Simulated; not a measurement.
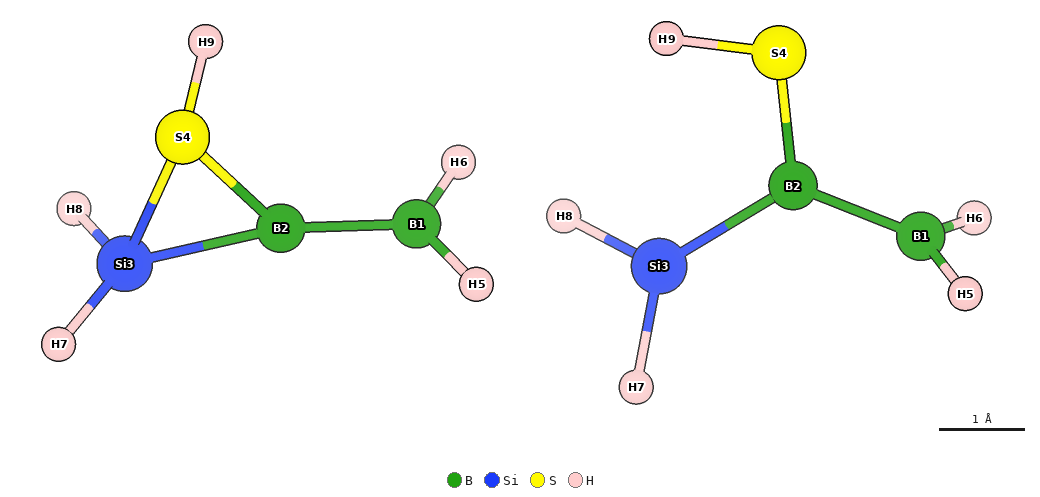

Two geometries of B₂SiH₅S (charge +1), drawn at one scale. One is the start of a relaxation, the other its converged end. A ball-and-stick model, seen at a tilt.

These are results of RKS PBE0-D4/def2-TZVP, not measurements. Set-up: force threshold 0.005 eV/Å; at most 200 steps.

**Which of the two is the end point?**

The left one is the relaxed one. The energy falls by 0.374 eV in 39 accepted moves (45 points after the start). The largest force component goes from 0.6 to 0.0036 eV/Å. The line search rejected the trial steps at points 16, 23, 32, 35, 38, 41 of the run. The atom that moves furthest after the best rigid fit is S4 (1.36 Å). Largest moves by element: S 1.36 Å, H 1.13 Å, B 0.52 Å, Si 0.19 Å. Near-neighbour distances that change, for instance: Si3–S4 3.243 → 2.283 Å, B2–S4 1.781 → 1.923 Å, B1–H5 1.169 → 1.195 Å, B1–H6 1.169 → 1.195 Å. Among the angles between lasting bonds that change: Si3–B2–S4 120.2° → 72.0°, B1–B2–Si3 121.6° → 155.4°, H7–Si3–H8 107.4° → 120.3°. Groups turn about B2–S4 by about 110°, B2–Si3 by about 60°.

Timing: the PBE0-D4/def2-TZVP relaxation behind this (9 atoms in its input) took 3.3 min on 2 threads of Intel Xeon Platinum 8259CL. The command was `dft run in.yaml --threads 2 --pin off --events-out ev --progress --plain --max-ram 4352MiB`. The host was shared with other jobs. The program was a development build.
